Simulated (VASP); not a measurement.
# 1T-CaI₂ monolayer: electron bands

1T-CaI₂ monolayer; a = 4.471 Å in the plane. The bands below were calculated in VASP with the r²SCAN functional (a plane-wave cutoff of 350 eV and 9 × 9 × 1 k-points). Dots are the computed points. Zero is the top of the valence band.

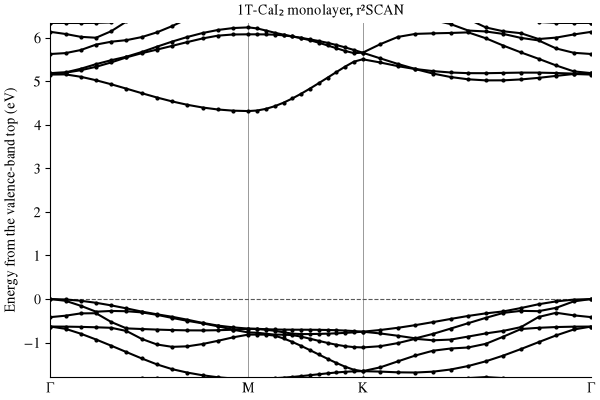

On the lines shown, the highest filled state is at Γ, the lowest empty one at M. That makes an indirect gap of 4.32 eV. Vertical transitions start at 4.94 eV, between M and Γ (about 31 % of the way from M). Spin–orbit coupling is left out.

Cost of the run (VASP, SCF and bands, r2SCAN+rVV10, CaI2, 3 atoms, k-mesh 9×9×1, cutoff 350 eV): 74 s of wall time on 4 MPI ranks of Intel Xeon 6975P-C (Granite Rapids), shared host.
